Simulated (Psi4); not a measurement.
**Single-point calculation of C$_{4}$H$_{8}$O (part 1 of 2)**

System: C$_{4}$H$_{8}$O, multiplicity 3.
Method: M06-2X/6-31G*, UKS (Psi4 1.11).

The geometry is that of the parent species in another charge or spin state. The geometry comes from this level: PBE0-D4/def2-TZVP.

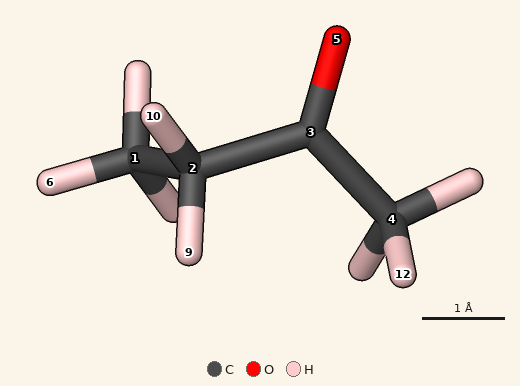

*The structure (stick view, seen at a tilt; atoms are numbered from 1 in the order of the input).*

Bond lengths as drawn: C–C 1.51 to 1.53 Å, C–H 1.09 Å and C–O 1.21 Å.

Input (calc.py):
```python
import psi4

psi4.set_memory('1600 MB')
psi4.set_num_threads(1)
psi4.core.set_output_file('output.dat', False)

with open('c4h8o.xyz') as f:
    atoms = ''.join(f.readlines()[2:])
mol = psi4.geometry('0 3\n' + atoms + 'symmetry c1\nno_reorient\nno_com')

psi4.set_options({
    'reference': 'uks',
    'puream': True,
    'e_convergence': 1e-09,
    'd_convergence': 1e-08,
    'scf_type': 'pk',
    'dft_radial_points': 99,
    'dft_spherical_points': 590,
    'maxiter': 200,
})

E, wfn = psi4.energy('m06-2x/6-31G*', return_wfn=True)
psi4.oeprop(wfn, 'MAYER_INDICES', 'LOWDIN_CHARGES', 'DIPOLE')
print(f'm06-2x/6-31G* energy: {E:.10f} Eh')
```

File c4h8o.xyz:
```
13
C4H8O
C     -1.145600     1.128600    -0.438000
C      0.104000     0.866600     0.400200
C      0.917600    -0.253800    -0.206600
C      0.580900    -1.652300     0.236700
O      1.778900    -0.032900    -1.021800
H     -1.729800     1.946300    -0.012200
H     -0.871200     1.401500    -1.458700
H     -1.791800     0.248500    -0.484700
H     -0.181700     0.612400     1.425300
H      0.731300     1.759600     0.423400
H     -0.499800    -1.816400     0.230900
H      0.914800    -1.787200     1.270500
H      1.077500    -2.382200    -0.399800
```

Run on 1 thread of Intel Xeon (Granite Rapids), 64 GiB of memory available, shared host.

Launched with:
```bash
python calc.py
```

The program's output:
```
=> Loading Basis Set <=

    Name: 6-31G*
    Role: ORBITAL
    Keyword: BASIS

         ---------------------------------------------------------
                                   SCF
                              UKS Reference
                        1 Threads,   1525 MiB Core
         ---------------------------------------------------------

  ==> Geometry <==

    Molecular point group: c1
    Full point group: C1

    Geometry (in Angstrom), charge = 0, multiplicity = 3:

       Center              X                  Y                   Z               Mass
    ------------   -----------------  -----------------  -----------------  -----------------
         C           -1.145600000000     1.128600000000    -0.438000000000    12.000000000000
         C            0.104000000000     0.866600000000     0.400200000000    12.000000000000
         C            0.917600000000    -0.253800000000    -0.206600000000    12.000000000000
         C            0.580900000000    -1.652300000000     0.236700000000    12.000000000000
         O            1.778900000000    -0.032900000000    -1.021800000000    15.994914619570
         H           -1.729800000000     1.946300000000    -0.012200000000     1.007825032230
         H           -0.871200000000     1.401500000000    -1.458700000000     1.007825032230
         H           -1.791800000000     0.248500000000    -0.484700000000     1.007825032230
         H           -0.181700000000     0.612400000000     1.425300000000     1.007825032230
         H            0.731300000000     1.759600000000     0.423400000000     1.007825032230
         H           -0.499800000000    -1.816400000000     0.230900000000     1.007825032230
         H            0.914800000000    -1.787200000000     1.270500000000     1.007825032230
         H            1.077500000000    -2.382200000000    -0.399800000000     1.007825032230

  Running in c1 symmetry.

  Rotational constants: A =      0.22465  B =      0.12079  C =      0.09239 [cm^-1]
  Rotational constants: A =   6734.81651  B =   3621.31197  C =   2769.74524 [MHz]
  Nuclear repulsion =  176.998044709955309

  Charge       = 0
  Multiplicity = 3
  Electrons    = 40
  Nalpha       = 21
  Nbeta        = 19

  ==> Algorithm <==

  SCF Algorithm Type is PK.
  DIIS enabled.
  MOM disabled.
  Fractional occupation disabled.
  Guess Type is SAD.
  Energy threshold   = 1.00e-09
  Density threshold  = 1.00e-08
  Integral threshold = 1.00e-12

  ==> Primary Basis <==

  Basis Set: 6-31G*
    Blend: 6-31G*
    Number of shells: 46
    Number of basis functions: 86
    Number of Cartesian functions: 91
    Spherical Harmonics?: true
    Max angular momentum: 2

  ==> DFT Potential <==

   => LibXC <=

    Version 7.1.2

   => Composite Functional: M06-2X <=

    Deriv               =              1
    GGA                 =           TRUE
    Meta                =           TRUE

    Exchange Hybrid     =           TRUE
    MP2 Hybrid          =          FALSE

   => Exchange Functionals <=

    1.0000   XC_HYB_MGGA_X_M06_2X

   => Exact (HF) Exchange <=

    0.5400               HF

   => Correlation Functionals <=

    1.0000   XC_MGGA_C_M06_2X

   => LibXC Density Thresholds  <==

    XC_MGGA_C_M06_2X:  1.00E-12
    XC_HYB_MGGA_X_M06_2X:  1.00E-15

   => Molecular Quadrature <=

    Radial Scheme          =       TREUTLER
    Pruning Scheme         =           NONE
    Nuclear Scheme         =       TREUTLER

    Blocking Scheme        =         OCTREE
    BS radius alpha        =              1
    Pruning alpha          =              1
    Radial Points          =             99
    Spherical Points       =            590
    Total Points           =         707257
    Total Blocks           =           4965
    Max Points             =            256
    Max Functions          =             85
    Weights Tolerance      =       1.00E-15

  ==> Integral Setup <==

  Using in-core PK algorithm.
   Calculation information:
      Number of atoms:                  13
      Number of AO shells:              46
      Number of primitives:            107
      Number of atomic orbitals:        91
      Number of basis functions:        86

      Integral cutoff                 1.00e-12
      Number of threads:                 1

  Performing in-core PK
  Using 13998822 doubles for integral storage.
  We computed 554558 shell quartets total.
  Whereas there are 584821 unique shell quartets.

  ==> DiskJK: Disk-Based J/K Matrices <==

    J tasked:                  Yes
    K tasked:                  Yes
    wK tasked:                  No
    Memory [MiB]:              417
    Schwarz Cutoff:          1E-12

  Cached 16.7% of DFT collocation blocks in 0.604 [GiB].

  Minimum eigenvalue in the overlap matrix is 5.0108193152E-03.
  Reciprocal condition number of the overlap matrix is 9.4792449351E-04.
    Using symmetric orthogonalization.

  ==> Pre-Iterations <==

  SCF Guess: Superposition of Atomic Densities via on-the-fly atomic UHF (no occupation information).

   -------------------------
    Irrep   Nso     Nmo
   -------------------------
     A         86      86
   -------------------------
    Total      86      86
   -------------------------

  ==> Iterations <==

                        Total Energy        Delta E     RMS |[F,P]|

   @UKS iter SAD:  -231.61663950951547   -2.31617e+02   0.00000e+00
   @UKS iter   1:  -231.99219406166242   -3.75555e-01   6.96579e-03 ADIIS/DIIS
   @UKS iter   2:  -232.08194621394426   -8.97522e-02   5.53132e-03 ADIIS/DIIS
   @UKS iter   3:  -232.19547098762726   -1.13525e-01   3.92095e-04 ADIIS/DIIS
   @UKS iter   4:  -232.19682564728967   -1.35466e-03   2.21745e-04 ADIIS/DIIS
   @UKS iter   5:  -232.19726624753011   -4.40600e-04   1.43796e-04 ADIIS/DIIS
   @UKS iter   6:  -232.19745167611421   -1.85429e-04   5.21741e-05 DIIS
   @UKS iter   7:  -232.19749858378779   -4.69077e-05   3.51328e-05 DIIS
   @UKS iter   8:  -232.19751338887781   -1.48051e-05   9.60407e-06 DIIS
   @UKS iter   9:  -232.19751498293974   -1.59406e-06   3.63952e-06 DIIS
   @UKS iter  10:  -232.19751517127418   -1.88334e-07   1.70979e-06 DIIS
   @UKS iter  11:  -232.19751519036743   -1.90932e-08   5.31884e-07 DIIS
   @UKS iter  12:  -232.19751519404565   -3.67822e-09   1.98104e-07 DIIS
   @UKS iter  13:  -232.19751519543487   -1.38922e-09   1.29302e-07 DIIS
   @UKS iter  14:  -232.19751519636745   -9.32573e-10   7.03914e-08 DIIS
   @UKS iter  15:  -232.19751519664007   -2.72621e-10   2.50090e-08 DIIS
   @UKS iter  16:  -232.19751519665849   -1.84173e-11   1.14798e-08 DIIS
   @UKS iter  17:  -232.19751519666031   -1.81899e-12   3.88924e-09 DIIS
  Energy and wave function converged.

  ==> Post-Iterations <==

   Electrons on quadrature grid:
      Nalpha   =   21.0000000589 ; deviation = 5.892e-08
      Nbeta    =   18.9999995362 ; deviation = -4.638e-07
      Ntotal   =   39.9999995952 ; deviation = -4.048e-07

   @Spin Contamination Metric:   4.984030659E-03
   @S^2 Expected:                2.000000000E+00
   @S^2 Observed:                2.004984031E+00
   @S   Expected:                1.000000000E+00
   @S   Observed:                1.000000000E+00

    Orbital Energies [Eh]
    ---------------------

    Alpha Occupied:

       1A    -19.693959     2A    -10.559428     3A    -10.558419
       4A    -10.551642     5A    -10.529311     6A     -1.225360
       7A     -0.890177     8A     -0.828486     9A     -0.731797
      10A     -0.632419    11A     -0.574933    12A     -0.556719
      13A     -0.541211    14A     -0.503703    15A     -0.469917
      16A     -0.465378    17A     -0.453774    18A     -0.434539
      19A     -0.412485    20A     -0.364663    21A     -0.151887

    Alpha Virtual:

      22A      0.130873    23A      0.177613    24A      0.184517
      25A      0.197632    26A      0.207553    27A      0.219564
      28A      0.226951    29A      0.247388    30A      0.262919
      31A      0.286512    32A      0.351064    33A      0.370616
      34A      0.553352    35A      0.578736    36A      0.584962
      37A      0.603634    38A      0.624632    39A      0.666519
      40A      0.705007    41A      0.711224    42A      0.761471
      43A      0.781553    44A      0.803724    45A      0.863659
      46A      0.897331    47A      0.927728    48A      0.938848
      49A      0.951895    50A      0.970900    51A      0.985426
      52A      1.002945    53A      1.030921    54A      1.064666
      55A      1.074651    56A      1.088937    57A      1.112393
      58A      1.258863    59A      1.311444    60A      1.450739
      61A      1.478906    62A      1.589421    63A      1.699759
      64A      1.727104    65A      1.766535    66A      1.825027
      67A      1.834807    68A      1.886657    69A      1.931586
      70A      1.961987    71A      2.020727    72A      2.043049
      73A      2.121078    74A      2.187420    75A      2.215992
      76A      2.296204    77A      2.337823    78A      2.366766
      79A      2.397594    80A      2.440886    81A      2.529778
      82A      2.652371    83A      2.698086    84A      2.754406
      85A      2.999222    86A      3.007271

    Beta Occupied:

       1A    -19.673388     2A    -10.557348     3A    -10.553177
       4A    -10.550560     5A    -10.528490     6A     -1.158896
       7A     -0.873328     8A     -0.813178     9A     -0.717806
      10A     -0.592708    11A     -0.536911    12A     -0.522408
      13A     -0.496790    14A     -0.474528    15A     -0.460482
      16A     -0.440193    17A     -0.417980    18A     -0.406290
      19A     -0.400156

    Beta Virtual:

      20A     -0.102125    21A      0.078768    22A      0.130697
      23A      0.177638    24A      0.185690    25A      0.202371
      26A      0.211715    27A      0.221667    28A      0.228786
      29A      0.252863    30A      0.279407    31A      0.296204
      32A      0.370890    33A      0.381070    34A      0.563035
      35A      0.582978    36A      0.609852    37A      0.610461
      38A      0.647197    39A      0.674941    40A      0.716714
      41A      0.721581    42A      0.786837    43A      0.797820
      44A      0.816318    45A      0.868741    46A      0.909447
      47A      0.935380    48A      0.948328    49A      0.955011
      50A      0.973359    51A      0.989447    52A      1.009338
      53A      1.033075    54A      1.066084    55A      1.092733
      56A      1.111592    57A      1.158327    58A      1.271037
      59A      1.321120    60A      1.470866    61A      1.510412
      62A      1.601956    63A      1.715049    64A      1.747309
      65A      1.803801    66A      1.852761    67A      1.859438
      68A      1.913227    69A      1.947154    70A      1.975185
      71A      2.033493    72A      2.060063    73A      2.146330
      74A      2.200083    75A      2.227250    76A      2.305223
      77A      2.342897    78A      2.370451    79A      2.413073
      80A      2.460783    81A      2.554123    82A      2.672629
      83A      2.723611    84A      2.782058    85A      3.022411
      86A      3.037907

    Final Occupation by Irrep:
              A
    DOCC [    19 ]
    SOCC [     2 ]
    NA   [    21 ]
    NB   [    19 ]

  @UKS Final Energy:  -232.19751519666031

   => Energetics <=

    Nuclear Repulsion Energy =            176.9980447099553089
    One-Electron Energy =                -663.9048938268369966
    Two-Electron Energy =                 270.7093172116271944
    DFT Exchange-Correlation Energy =     -15.9999832914057833
    Empirical Dispersion Energy =           0.0000000000000000
    VV10 Nonlocal Energy =                  0.0000000000000000
    Total Energy =                       -232.1975151966602766

  UHF NO Occupations:
  HONO-2 :   19  A 1.9990951
  HONO-1 :   20  A 1.0000000
  HONO-0 :   21  A 1.0000000
  LUNO+0 :   22  A 0.0009049
  LUNO+1 :   23  A 0.0008723
  LUNO+2 :   24  A 0.0003234
  LUNO+3 :   25  A 0.0001715

Computation Completed

Properties will be evaluated at   0.000000,   0.000000,   0.000000 [a0]

Properties computed using the SCF density matrix

 Multipole Moments:

 ------------------------------------------------------------------------------------
     Multipole            Electronic (a.u.)      Nuclear  (a.u.)        Total (a.u.)
 ------------------------------------------------------------------------------------

 L = 1.  Multiply by 2.5417464519 to convert [e a0] to [Debye]
 Dipole X            :        -28.1028675           27.6313864           -0.4714811
 Dipole Y            :         -0.5916573            0.4798015           -0.1118558
 Dipole Z            :         14.0700554          -13.6549720            0.4150834
 Magnitude           :                                                    0.6380442

 ------------------------------------------------------------------------------------

	total time  =         72 seconds =       1.20 minutes

Properties will be evaluated at   0.000000,   0.000000,   0.000000 [a0]
OEProp: No title given, name of density matrix used for the following properties is 'SCF alpha density'

 Multipole Moments:
```

Time and hardware: the Psi4 run behind this (13 atoms in its input) took 73 s on one thread of Intel Xeon 6975P-C (Granite Rapids). The machine was shared with other jobs.
